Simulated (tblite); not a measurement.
**Molecular dynamics of C4N4Se (part 1 of 2)**

The run: molecular dynamics of C4N4Se. Method and program: GFN2-xTB Langevin dynamics, gas phase (tblite 0.8.0).

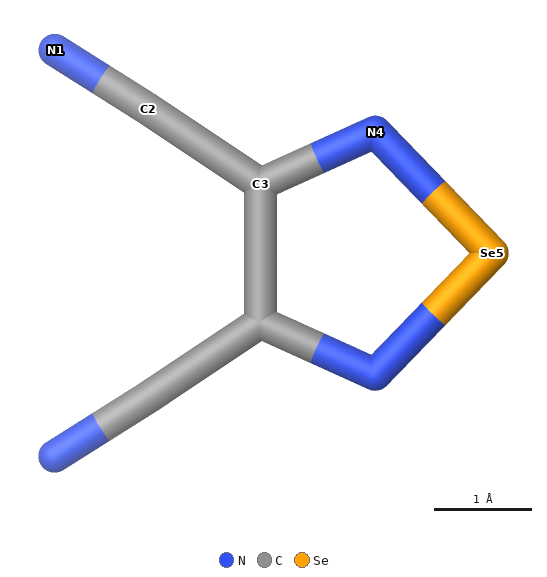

*The input geometry (stick view, seen at a tilt; atoms are numbered from 1 in the order of the input).*

Input
```
{"job": {"kind": "md", "xc": "GFN2-xTB", "basis": "xTB", "temperature": 300, "steps": 2000, "every": 50}, "charge": 0, "multiplicity": 1}
N     -2.001522    -2.049211     0.052053
C     -1.015199    -1.469342     0.016991
C      0.182625    -0.723955    -0.024803
N      1.361553    -1.298709    -0.090003
Se     2.619716    -0.076755    -0.124731
N      1.437763     1.217002    -0.046316
C      0.226071     0.712937    -0.000007
C     -0.923929     1.528619     0.067678
N     -1.873516     2.165408     0.123958
```

The first line tells a small driver script what to run in tblite; the rest is the geometry in Å.

Run on 1 CPU thread, shared host.

Launch command:
```bash
OMP_NUM_THREADS=1 python <driver script> task.json out
```

Log
```
t/fs     T/K      E/eV
    0.0   279.1   -634.62271
   25.0   239.6   -634.49753
   50.0   172.5   -634.36746
   75.0   159.4   -634.36723
  100.0   218.6   -634.43308
  125.0   193.8   -634.46890
  150.0   138.1   -634.35650
  175.0   236.8   -634.35836
  200.0   298.4   -634.40071
  225.0   209.2   -634.31961
  250.0   295.9   -634.45547
  275.0   339.6   -634.49619
  300.0   290.9   -634.31657
  325.0   298.6   -634.42171
  350.0   289.8   -634.34718
  375.0   351.9   -634.38139
  400.0   333.1   -634.32403
  425.0   372.6   -634.34330
  450.0   177.1   -634.22935
  475.0   245.6   -634.39173
  500.0   339.3   -634.36903
  525.0   387.0   -634.44570
  550.0   174.8   -634.38129
  575.0   156.1   -634.43218
  600.0   283.3   -634.53797
  625.0   206.8   -634.40323
  650.0   260.6   -634.42231
  675.0   227.4   -634.21902
  700.0   492.3   -634.39358
  725.0   443.2   -634.35945
  750.0   341.1   -634.35883
  775.0   427.9   -634.34304
  800.0   233.9   -634.23709
  825.0   281.8   -634.42632
  850.0   140.6   -634.35810
  875.0   229.6   -634.49414
  900.0   291.8   -634.45402
  925.0   199.1   -634.42719
  950.0   179.9   -634.43184
  975.0   220.9   -634.40648
 1000.0   275.4   -634.47453
```

Trajectory as extended XYZ (Å, eV, eV/Å), 41 frames, from step=0 to step=40
```
9
Properties=species:S:1:pos:R:3:forces:R:3 step=0 time_fs=0.0 energy=-634.62271 temperature=279.1
N    -2.0015   -2.0492    0.0521   -0.0051  -0.0015   0.0004
C    -1.0152   -1.4693    0.0170    0.0017  -0.0014  -0.0012
C     0.1826   -0.7240   -0.0248   -0.0018   0.0028   0.0000
N     1.3616   -1.2987   -0.0900    0.0012   0.0029   0.0018
Se    2.6197   -0.0768   -0.1247    0.0006  -0.0009  -0.0011
N     1.4378    1.2170   -0.0463    0.0046   0.0003   0.0000
C     0.2261    0.7129    0.0000    0.0016   0.0018  -0.0022
C    -0.9239    1.5286    0.0677   -0.0028  -0.0052   0.0039
N    -1.8735    2.1654    0.1240    0.0000   0.0011  -0.0017
9
Properties=species:S:1:pos:R:3:forces:R:3 step=1 time_fs=25.0 energy=-634.49753 temperature=239.6
N    -2.0713   -2.0432    0.1194    1.9951   0.8683  -0.2311
C    -1.0363   -1.5256    0.0144   -1.2524  -0.2270   0.1229
C     0.1737   -0.7576   -0.0729   -0.9021   0.5384   0.6553
N     1.3543   -1.2991   -0.0762    0.4796  -0.4487  -0.4259
Se    2.6123   -0.0803   -0.1322   -0.1854   0.1955   0.1599
N     1.4276    1.2263   -0.0180   -1.0645  -0.6924   0.0060
C     0.2031    0.7016    0.0162    0.1046   0.0680   0.0181
C    -0.9833    1.4988    0.1125    0.5478   0.0784  -0.5839
N    -1.8994    2.1854    0.0255    0.2772  -0.3806   0.2785
9
Properties=species:S:1:pos:R:3:forces:R:3 step=2 time_fs=50.0 energy=-634.36746 temperature=172.5
N    -2.0299   -1.9978    0.2530   -0.0659   0.0183  -0.2504
C    -1.0366   -1.4627    0.0493   -1.0092  -0.8846   0.5657
C     0.1668   -0.7845    0.0156   -1.8712   2.0880  -0.5024
N     1.3049   -1.2988   -0.1675    2.0631  -1.9530  -0.0956
Se    2.5526   -0.0923   -0.1454    1.1963  -0.3897   0.0440
N     1.3995    1.1372    0.0719   -0.5694   1.2814  -0.1999
C     0.1712    0.6694    0.0658    0.5850   0.1750   0.0729
C    -0.9312    1.5410    0.0082   -0.3129  -0.6412   0.5268
N    -1.9323    2.0961    0.0224   -0.0160   0.3057  -0.1612
9
Properties=species:S:1:pos:R:3:forces:R:3 step=3 time_fs=75.0 energy=-634.36723 temperature=159.4
N    -2.0965   -2.0561    0.4242   -0.9082  -0.4347   0.3249
C    -1.1369   -1.4874    0.2129    1.8490   0.8227  -1.0102
C     0.0972   -0.7944   -0.0895   -3.0283   2.3074   1.1166
N     1.2243   -1.3368   -0.2163    2.1262  -0.9651  -0.1025
Se    2.4992   -0.1165   -0.1469    0.7457  -0.0540  -0.1397
N     1.3712    1.2099    0.0554   -1.0006  -0.7580  -0.2309
C     0.1501    0.7149    0.0369    0.0798  -1.0106  -0.0073
C    -1.0349    1.4724    0.0580   -0.0200   0.2315  -0.0287
N    -2.0153    2.0664    0.0036    0.1564  -0.1392   0.0777
9
Properties=species:S:1:pos:R:3:forces:R:3 step=4 time_fs=100.0 energy=-634.43308 temperature=218.6
N    -2.0628   -2.0938    0.5478   -0.0230   0.0578  -0.2306
C    -1.1470   -1.5071    0.1880    0.0771  -0.1194   0.2555
C     0.0314   -0.7518   -0.0327   -2.0989   0.2800   0.1760
N     1.1736   -1.3017   -0.1883    1.2339  -1.3032   0.2192
Se    2.4569   -0.1223   -0.1675   -0.3544   0.4556  -0.4573
N     1.2356    1.1482   -0.1215    0.7609   1.2116   0.4600
C     0.0237    0.6922    0.0205    0.9697  -0.9366  -0.3272
C    -1.1155    1.4925    0.0525    1.0103  -0.6788  -0.1200
N    -2.0713    2.0889   -0.0558   -1.5755   1.0330   0.0243
9
Properties=species:S:1:pos:R:3:forces:R:3 step=5 time_fs=125.0 energy=-634.46890 temperature=193.8
N    -2.1416   -2.1061    0.5776    1.4207   0.9339  -0.8802
C    -1.2063   -1.5413    0.1843   -1.2234  -0.9320   0.9315
C    -0.0077   -0.8316   -0.0483    0.0193   0.6895  -0.1248
N     1.1742   -1.4251   -0.0858   -0.5229   1.5170   0.0888
Se    2.3953   -0.1227   -0.1636    0.2871  -0.3122  -0.1317
N     1.2164    1.1732   -0.1948   -0.6140  -0.8494   0.0850
C     0.0000    0.6512   -0.1242    0.9975  -1.2218  -0.1031
C    -1.1413    1.4561   -0.1160   -0.4576   0.3159   0.2837
N    -2.0628    2.1327   -0.0211    0.0932  -0.1408  -0.1493
9
Properties=species:S:1:pos:R:3:forces:R:3 step=6 time_fs=150.0 energy=-634.35650 temperature=138.1
N    -2.1913   -2.0390    0.4764   -0.4564  -0.2928   0.2960
C    -1.1881   -1.5249    0.2966   -0.1353  -0.2488  -0.5543
C    -0.0353   -0.8165   -0.0341    0.9815  -0.2929  -0.1638
N     1.1898   -1.3475   -0.0434   -1.2385  -0.6809   0.3690
Se    2.3890   -0.1299   -0.1789    0.4158   0.1283  -0.0979
N     1.1824    1.0882   -0.2497   -0.7256   0.9476  -0.7234
C    -0.0614    0.5855   -0.2718    2.9789  -0.5716   0.8839
C    -1.1270    1.4265   -0.1819   -2.2664   1.1469   0.1334
N    -2.0786    2.0559   -0.0309    0.4460  -0.1357  -0.1430
9
Properties=species:S:1:pos:R:3:forces:R:3 step=7 time_fs=175.0 energy=-634.35836 temperature=236.8
N    -2.2251   -1.9969    0.4046   -1.4353  -0.8604   0.1093
C    -1.1852   -1.5866    0.2190    1.5053   1.1716   0.1379
C     0.0124   -0.8433    0.0920    1.4552   0.0608  -0.2516
N     1.2242   -1.4198    0.0576   -0.8981   1.5876   0.0853
Se    2.4556   -0.1307   -0.2089   -1.0164  -0.2432  -0.3115
N     1.2075    1.1239   -0.4243   -1.0508  -0.9667   1.2437
C     0.0090    0.6146   -0.0918    0.7295  -0.8349  -1.2407
C    -1.2153    1.3371   -0.1508    0.5936   0.4806   0.4251
N    -2.1300    2.0256   -0.0697    0.1170  -0.3955  -0.1976
9
Properties=species:S:1:pos:R:3:forces:R:3 step=8 time_fs=200.0 energy=-634.40071 temperature=298.4
N    -2.1841   -2.0235    0.3040   -1.6265  -0.8065   0.1641
C    -1.1714   -1.5165    0.3270    0.8610  -0.1012  -0.0449
C     0.0234   -0.8420    0.1700    2.6983   0.0649  -0.1914
N     1.2817   -1.3457    0.1847   -1.3377  -0.1817  -0.1866
Se    2.4705   -0.1302   -0.2591   -0.6882  -0.2227   0.4620
N     1.2185    1.0836   -0.3147   -0.4640   0.0543  -0.4737
C     0.0203    0.5327   -0.1484    0.6141   1.5317   0.6028
C    -1.1196    1.3772   -0.0638    1.0652  -1.2059  -0.4839
N    -2.1054    1.9377   -0.0762   -1.1222   0.8671   0.1516
9
Properties=species:S:1:pos:R:3:forces:R:3 step=9 time_fs=225.0 energy=-634.31961 temperature=209.2
N    -2.1930   -2.1074    0.3157    2.7686   1.2316   0.0514
C    -1.1500   -1.5740    0.3099   -3.0562  -1.0672   0.0530
C     0.0139   -0.8110    0.2001    2.7139   0.2244  -0.1340
N     1.2424   -1.3839    0.2101   -0.7563   1.2518  -0.7024
Se    2.4589   -0.1147   -0.2464    0.3432  -1.4326   0.7582
N     1.3160    1.1492   -0.2317   -1.9314  -0.7008  -0.0207
C     0.1032    0.6142   -0.0306   -0.6748   0.8205  -0.2576
C    -1.0920    1.3987   -0.0926   -0.4958   0.1492   0.4511
N    -2.1100    1.9411   -0.0470    1.0886  -0.4769  -0.1989
9
Properties=species:S:1:pos:R:3:forces:R:3 step=10 time_fs=250.0 energy=-634.45547 temperature=295.9
N    -2.0551   -2.1520    0.3286   -0.0838   0.1607  -0.1386
C    -1.1173   -1.5002    0.2150   -1.2324  -1.4362   0.5535
C     0.0470   -0.7882    0.1542    2.2324   0.2252  -0.5060
N     1.2706   -1.3322    0.0486   -1.4143  -0.6872   0.3987
Se    2.4780   -0.1563   -0.1932   -0.0649   0.8535  -0.2996
N     1.2465    1.1312   -0.2475    0.6102   0.3137   0.3385
C     0.0703    0.6207    0.0099   -0.0772   0.5251  -0.1444
C    -1.1081    1.3994    0.0602   -0.8287   0.4819  -0.4729
N    -2.1047    1.9720   -0.0244    0.8586  -0.4368   0.2707
9
Properties=species:S:1:pos:R:3:forces:R:3 step=11 time_fs=275.0 energy=-634.49619 temperature=339.6
N    -2.0102   -2.1899    0.3271   -0.8936  -0.4812   0.2061
C    -1.1033   -1.5108    0.2331    1.1539   0.5944  -0.4533
C     0.0867   -0.7521    0.0400   -0.2006  -0.6995   0.2592
N     1.2447   -1.4000   -0.0479   -0.5669   1.6225   0.1399
Se    2.5005   -0.1450   -0.1546   -0.0413  -0.0335  -0.1990
N     1.3272    1.1754   -0.1207    0.1971   0.0294   0.1081
C     0.1156    0.6998    0.0001   -0.2622  -1.1160   0.1781
C    -1.1138    1.4116    0.0888    1.1580  -0.1444  -0.4004
N    -2.1084    1.9669    0.0485   -0.5444   0.2282   0.1613
9
Properties=species:S:1:pos:R:3:forces:R:3 step=12 time_fs=300.0 energy=-634.31657 temperature=290.9
N    -2.0539   -2.1752    0.3072   -2.5887  -1.7659   0.3641
C    -1.1075   -1.6049    0.1199    3.5546   3.0064  -0.3520
C     0.0695   -0.7476    0.0271   -0.1033  -1.4481  -0.5964
N     1.2551   -1.3406   -0.1218   -1.1415   0.2871   0.3558
Se    2.5150   -0.1516   -0.1075    0.3661   0.1716   0.1819
N     1.3553    1.1464    0.0808    1.0549   0.7442  -0.4376
C     0.1436    0.6998    0.0466    0.2509  -1.4458   0.0378
C    -0.9926    1.4815    0.0073   -1.0735  -0.1535   0.7201
N    -2.0749    1.8279    0.1467   -0.3195   0.6040  -0.2736
9
Properties=species:S:1:pos:R:3:forces:R:3 step=13 time_fs=325.0 energy=-634.42171 temperature=298.6
N    -2.0309   -2.2055    0.3154    1.5666   1.3814  -0.6732
C    -1.1277   -1.5262    0.0412   -1.2513  -1.3326   0.5395
C     0.0661   -0.7812   -0.1159    0.5290  -0.4117   1.0008
N     1.2520   -1.3804   -0.0475   -0.7311  -0.0398  -0.8455
Se    2.5210   -0.1891   -0.0554    0.3616  -0.1623   0.3820
N     1.3742    1.1053    0.1209    0.2953   0.7120  -0.2625
C     0.1592    0.6478    0.0475   -0.2552  -0.6167  -0.0303
C    -1.0176    1.3846    0.1617   -2.0838   0.9749  -0.2436
N    -2.0824    1.8441    0.1607    1.5689  -0.5052   0.1330
9
Properties=species:S:1:pos:R:3:forces:R:3 step=14 time_fs=350.0 energy=-634.34718 temperature=289.8
N    -2.0403   -2.2282    0.2359    3.0723   2.2733  -0.9321
C    -1.0919   -1.5646    0.0038   -3.6537  -2.6910   0.9758
C     0.0838   -0.8172   -0.0760   -0.2749  -0.6647  -0.3538
N     1.2302   -1.4320   -0.1826    0.9150   0.7302   0.4647
Se    2.5271   -0.2160    0.0056   -1.0889   0.5642  -0.4408
N     1.2935    1.1430    0.0563    0.0273  -1.1302   0.1579
C     0.0890    0.5971    0.0232    0.6057   0.4794   0.3365
C    -1.1437    1.2818    0.1613    0.6654   0.5480  -0.3263
N    -2.0883    1.9242    0.2101   -0.2682  -0.1092   0.1181
9
Properties=species:S:1:pos:R:3:forces:R:3 step=15 time_fs=375.0 energy=-634.38139 temperature=351.9
N    -2.0751   -2.2964    0.1650    1.0996   0.5183  -0.2081
C    -1.0821   -1.7354   -0.0128   -0.6815  -0.1905  -0.1120
C     0.0866   -0.9306   -0.1515   -1.2894   0.2686   0.1543
N     1.2896   -1.4272   -0.2250   -0.2805  -1.0519   0.2086
Se    2.4942   -0.2155   -0.0121    0.2592   0.3221  -0.2466
N     1.2659    0.9994    0.0682   -0.6456   1.0581   0.0313
C     0.0333    0.5164   -0.0279    0.6785   0.4434   0.2160
C    -1.0972    1.4134    0.0963   -0.5448  -0.9579   0.4339
N    -2.0981    1.9431    0.3295    1.4045  -0.4102  -0.4775
9
Properties=species:S:1:pos:R:3:forces:R:3 step=16 time_fs=400.0 energy=-634.32403 temperature=333.1
N    -2.0705   -2.3745    0.0130   -2.8113  -1.8257   0.3374
C    -1.1581   -1.7448   -0.1338    4.1251   2.5937  -0.5250
C     0.0733   -0.9456   -0.1996   -2.2369  -0.2939   0.6941
N     1.2318   -1.4887   -0.2113    1.7648   0.0565  -0.3330
Se    2.4691   -0.1800   -0.0597   -0.1695  -0.3459   0.1172
N     1.2292    1.0632    0.1463   -0.0978  -0.8685  -0.2990
C     0.0584    0.4731    0.0362    0.0544  -0.4235  -0.1916
C    -1.1370    1.1641    0.1722   -0.6598   1.8316   0.3798
N    -1.9537    1.9567    0.3514    0.0310  -0.7243  -0.1798
9
Properties=species:S:1:pos:R:3:forces:R:3 step=17 time_fs=425.0 energy=-634.34330 temperature=372.6
N    -2.0444   -2.4534   -0.2136   -0.1110   0.4843  -0.0241
C    -1.1524   -1.7320   -0.1819    0.1301  -1.5971  -0.0073
C     0.0724   -1.0558   -0.0998   -2.0937   2.0237  -0.2435
N     1.2581   -1.4585   -0.3039    2.0665  -1.4504  -0.1327
Se    2.4448   -0.1555   -0.1137   -0.2972  -0.2313   0.0075
N     1.1409    0.9716    0.1891    0.3175   0.2525  -0.2667
C    -0.0171    0.3680    0.0939   -0.3289   1.3736   0.8084
C    -1.1452    1.2416    0.2805    1.5835  -1.8704  -0.3404
N    -2.0143    1.9536    0.4146   -1.2668   1.0152   0.1987
9
Properties=species:S:1:pos:R:3:forces:R:3 step=18 time_fs=450.0 energy=-634.22935 temperature=177.1
N    -2.1092   -2.4046   -0.3715    3.4055   1.0151   0.7221
C    -1.0470   -1.9332   -0.1924   -2.8221   0.5771  -0.8417
C     0.0611   -0.9880   -0.1341   -2.9074   0.1088   0.9388
N     1.2377   -1.4096   -0.3004    2.8629  -1.5032  -0.6179
Se    2.4161   -0.1315   -0.1218    1.2748  -0.5025  -0.1957
N     1.2048    1.0188    0.2315   -1.1754  -0.0927   0.1479
C     0.0279    0.4182    0.2099   -1.4765   1.3777  -0.1197
C    -1.1511    1.2478    0.3611    0.4415  -0.8009  -0.0164
N    -2.1107    1.8697    0.4508    0.3967  -0.1795  -0.0174
9
Properties=species:S:1:pos:R:3:forces:R:3 step=19 time_fs=475.0 energy=-634.39173 temperature=245.6
N    -1.9990   -2.4377   -0.4446    1.3598   1.4469   0.1853
C    -1.1061   -1.7123   -0.2967   -0.4664  -1.4887   0.1412
C     0.0994   -0.9472   -0.0697   -2.9930  -1.4118  -0.8834
N     1.2626   -1.4311   -0.2982    1.5775   0.0264  -0.0392
Se    2.4559   -0.1216   -0.0990   -0.8515   0.3396   0.3025
N     1.1184    1.0370    0.2975    1.3333  -0.0298  -0.3191
C    -0.0257    0.4175    0.2078    0.4022   0.8781   0.6926
C    -1.2202    1.1174    0.4359   -0.9770   0.8573  -0.1564
N    -2.1620    1.7751    0.5194    0.6150  -0.6180   0.0763
9
Properties=species:S:1:pos:R:3:forces:R:3 step=20 time_fs=500.0 energy=-634.36903 temperature=339.3
N    -2.0145   -2.4027   -0.5531   -1.5988  -1.2219  -0.3294
C    -1.1085   -1.7735   -0.3253    3.2480   2.8597   0.7008
C     0.0652   -0.8646   -0.1037   -1.7129  -2.5719  -0.6446
N     1.2471   -1.3645   -0.3687    0.1930   0.3196   0.3817
Se    2.4757   -0.1202   -0.0589   -0.7126   0.1126  -0.1431
N     1.2015    1.0525    0.3157    0.4133   0.2857   0.4481
C     0.0197    0.4874    0.3089   -0.6424   0.5092  -0.7239
C    -1.2326    1.1748    0.4244   -0.8107   0.3953   0.6991
N    -2.2761    1.6516    0.5854    1.6229  -0.6883  -0.3889
```

Run time: the tblite run behind this (9 atoms in its input) took 11 s of wall time on one thread of Intel Xeon Platinum 8488C, with a peak memory of 0.18 GiB. The machine was shared with other jobs.
